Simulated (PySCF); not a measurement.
GeHCl3O: geometry relaxation

The run: geometry relaxation of GeHCl3O (Ge(OH)Cl3). Method and program: PBE0-D3(BJ)/def2-SVP geometry optimisation, gas phase (PySCF 2.14.0).

It belongs to a series of runs on one base structure; here: one ligand: Cl to OH.

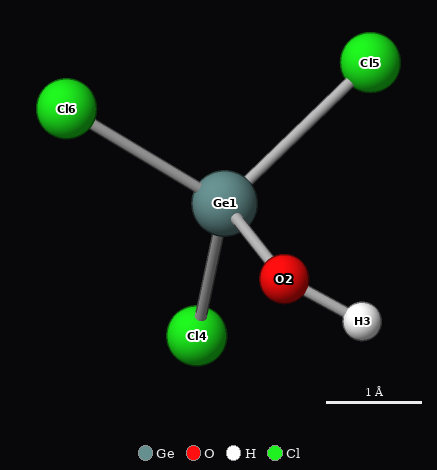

The input geometry (ball-and-stick view, seen at a tilt; atoms are numbered from 1 in the order of the input). Sticks mark near contacts.

Input
```
{"job": {"xc": "PBE0", "basis": "def2-SVP", "d3": "d3bj", "grid": 1, "maxiter": 40, "shake": 0.03, "kind": "geom"}, "charge": 0, "multiplicity": 1}
Ge    -0.003270    -0.195650    -0.339780
O     -0.084650    -0.133800     1.385810
H      0.267660     0.609460     1.830310
Cl     2.046470    -0.104340    -1.036160
Cl    -1.083510     1.598690    -1.062540
Cl    -1.079570    -1.870390    -0.846920
```

The first line tells a small driver script what to run in PySCF; the rest is the geometry in Å.

Hardware: 1 CPU thread, shared host.

Run as:
```bash
OMP_NUM_THREADS=1 python <driver script> task.json out
```

The program's output
```
step   0  E = -3532.04004902  max force = 0.044859
step   1  E = -3532.04607803  max force = 0.015862
step   2  E = -3532.04674544  max force = 0.001737
step   3  E = -3532.04678397  max force = 0.000841
step   4  E = -3532.04678757  max force = 0.001478
step   5  E = -3532.04678839  max force = 0.001376
step   6  E = -3532.04679475  max force = 0.000846
step   7  E = -3532.04679588  max force = 0.000500
step   8  E = -3532.04679481  max force = 0.000488
optimisation converged
```

Trajectory as extended XYZ (Å, eV, eV/Å), 9 frames, from step=0 to step=8
```
6
Properties=species:S:1:pos:R:3:forces:R:3 step=0 energy=-96111.70521
Ge   -0.0033   -0.1956   -0.3398    0.3513   2.3067  -0.2266
O    -0.0847   -0.1338    1.3858   -0.5589  -1.5706  -0.1930
H     0.2677    0.6095    1.8303    0.6964   1.4053   0.6242
Cl    2.0465   -0.1043   -1.0362   -0.6842  -0.1579   0.1032
Cl   -1.0835    1.5987   -1.0625    0.6494  -0.8677   0.1453
Cl   -1.0796   -1.8704   -0.8469   -0.4541  -1.1158  -0.4532
6
Properties=species:S:1:pos:R:3:forces:R:3 step=1 energy=-96111.86927
Ge   -0.0316   -0.1672   -0.3186   -0.0522   0.8157   0.0478
O    -0.0763   -0.1280    1.4223   -0.0489  -0.2461   0.1655
H     0.3117    0.6432    1.8488    0.0711   0.1135  -0.1139
Cl    1.9749   -0.1162   -1.0402   -0.0759  -0.1006  -0.0164
Cl   -1.0418    1.5709   -1.0962    0.1846  -0.2623   0.0213
Cl   -1.0738   -1.8987   -0.8852   -0.0785  -0.3200  -0.1043
6
Properties=species:S:1:pos:R:3:forces:R:3 step=2 energy=-96111.88743
Ge   -0.0497   -0.1450   -0.3026   -0.0469   0.0006   0.0233
O    -0.0770   -0.1187    1.4419    0.0010   0.0183   0.0893
H     0.3350    0.6636    1.8309   -0.0020  -0.0124  -0.0567
Cl    1.9458   -0.1442   -1.0372    0.0849  -0.0295  -0.0255
Cl   -1.0245    1.5594   -1.1251   -0.0354   0.0551  -0.0401
Cl   -1.0663   -1.9112   -0.8771   -0.0016  -0.0321   0.0096
6
Properties=species:S:1:pos:R:3:forces:R:3 step=3 energy=-96111.88848
Ge   -0.0537   -0.1443   -0.2997   -0.0181  -0.0432  -0.0099
O    -0.0777   -0.1073    1.4463   -0.0030   0.0325   0.0189
H     0.3420    0.6782    1.8197    0.0025  -0.0009  -0.0215
Cl    1.9457   -0.1599   -1.0349    0.0189  -0.0084  -0.0030
Cl   -1.0260    1.5563   -1.1391   -0.0063   0.0044  -0.0091
Cl   -1.0672   -1.9192   -0.8616    0.0060   0.0157   0.0245
6
Properties=species:S:1:pos:R:3:forces:R:3 step=4 energy=-96111.88858
Ge   -0.0588   -0.1483   -0.2955    0.0237  -0.0760  -0.0304
O    -0.0774   -0.0776    1.4510   -0.0081   0.0299  -0.0531
H     0.3559    0.7131    1.7956    0.0104   0.0169   0.0209
Cl    1.9440   -0.1892   -1.0319   -0.0463   0.0110   0.0145
Cl   -1.0268    1.5407   -1.1664    0.0137  -0.0330   0.0125
Cl   -1.0738   -1.9347   -0.8221    0.0067   0.0512   0.0357
6
Properties=species:S:1:pos:R:3:forces:R:3 step=5 energy=-96111.88860
Ge   -0.0609   -0.1545   -0.2934    0.0404  -0.0550  -0.0242
O    -0.0748   -0.0506    1.4519   -0.0092   0.0152  -0.0707
H     0.3671    0.7437    1.7763    0.0145   0.0249   0.0333
Cl    1.9417   -0.2121   -1.0326   -0.0660   0.0123   0.0157
Cl   -1.0273    1.5233   -1.1881    0.0188  -0.0432   0.0153
Cl   -1.0827   -1.9459   -0.7835    0.0015   0.0457   0.0307
6
Properties=species:S:1:pos:R:3:forces:R:3 step=6 energy=-96111.88877
Ge   -0.0601   -0.1560   -0.2938    0.0318  -0.0368  -0.0167
O    -0.0747   -0.0499    1.4507   -0.0013   0.0209  -0.0409
H     0.3669    0.7445    1.7763    0.0065   0.0101   0.0213
Cl    1.9414   -0.2112   -1.0321   -0.0435   0.0059   0.0063
Cl   -1.0266    1.5217   -1.1865    0.0096  -0.0272   0.0023
Cl   -1.0837   -1.9451   -0.7838   -0.0031   0.0272   0.0277
6
Properties=species:S:1:pos:R:3:forces:R:3 step=7 energy=-96111.88880
Ge   -0.0592   -0.1576   -0.2942    0.0189  -0.0165  -0.0053
O    -0.0745   -0.0491    1.4497    0.0041   0.0216  -0.0168
H     0.3666    0.7451    1.7769    0.0005  -0.0012   0.0088
Cl    1.9410   -0.2102   -1.0319   -0.0188  -0.0012  -0.0034
Cl   -1.0258    1.5200   -1.1853    0.0014  -0.0126  -0.0090
Cl   -1.0850   -1.9443   -0.7843   -0.0061   0.0101   0.0257
6
Properties=species:S:1:pos:R:3:forces:R:3 step=8 energy=-96111.88877
Ge   -0.0586   -0.1583   -0.2944    0.0115  -0.0053  -0.0006
O    -0.0744   -0.0487    1.4492    0.0044   0.0173  -0.0081
H     0.3664    0.7453    1.7774    0.0001  -0.0022   0.0040
Cl    1.9410   -0.2095   -1.0320   -0.0089  -0.0049  -0.0073
Cl   -1.0255    1.5191   -1.1849   -0.0009  -0.0079  -0.0130
Cl   -1.0857   -1.9438   -0.7844   -0.0062   0.0030   0.0251
```

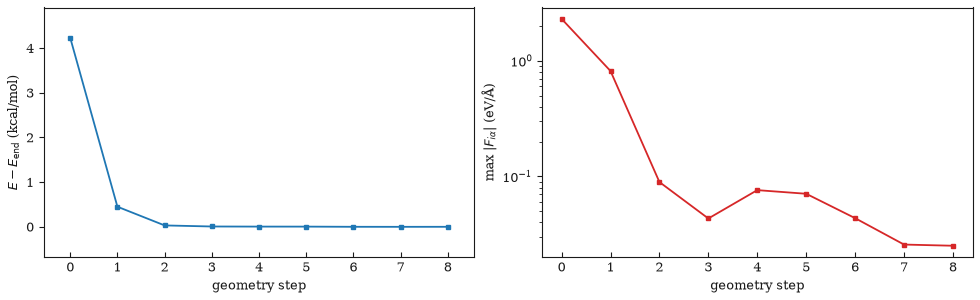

Progress of the relaxation, step by step (steps are counted from 0).

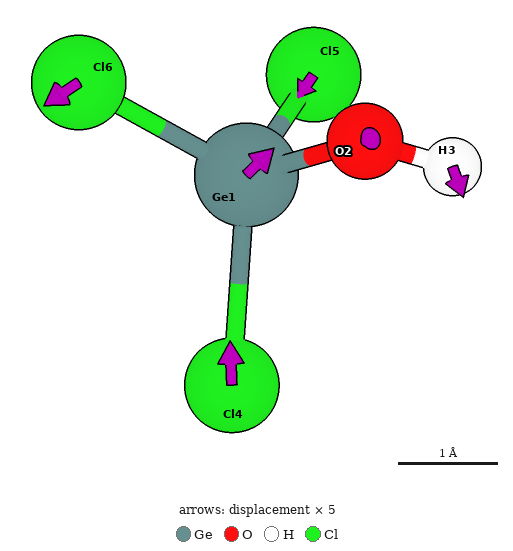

The starting structure with the displacements as pink arrows, magnified 5 times (ball-and-stick view, seen at a tilt). The two geometries are laid on each other by the best rigid fit. Over 8 geometry steps the energy falls by 4.23 kcal/mol. The largest force component goes from 2.3 to 0.025 eV/Å. The atom that moves furthest after the best rigid fit is Cl4 (0.093 Å). Largest moves by element: Cl 0.093 Å, Ge 0.082 Å, H 0.069 Å, O 0.058 Å. Among the contacts that change: Ge1–Cl5 2.216 → 2.131 Å, Ge1–Cl6 2.054 → 2.117 Å, Ge1–Cl4 2.167 → 2.132 Å, O2–H3 0.935 → 0.966 Å. Among the angles that change: Ge1–O2–H3 119.0° → 112.7°, Cl4–Ge1–Cl6 116.8° → 110.8°, O2–Ge1–Cl5 105.9° → 111.3°. (Atoms are counted from 1 in the order of the input.)

Results in brief

| quantity | value |
| --- | --- |
| outcome | converged |
| total energy | −3532.046795 hartree |
| dipole moment | 1.61 D |
| point group | Cs |
| wall time | 92 s |
| peak memory | 0.44 GiB |

Hardware used: one thread of AMD EPYC. The machine was shared with other jobs.
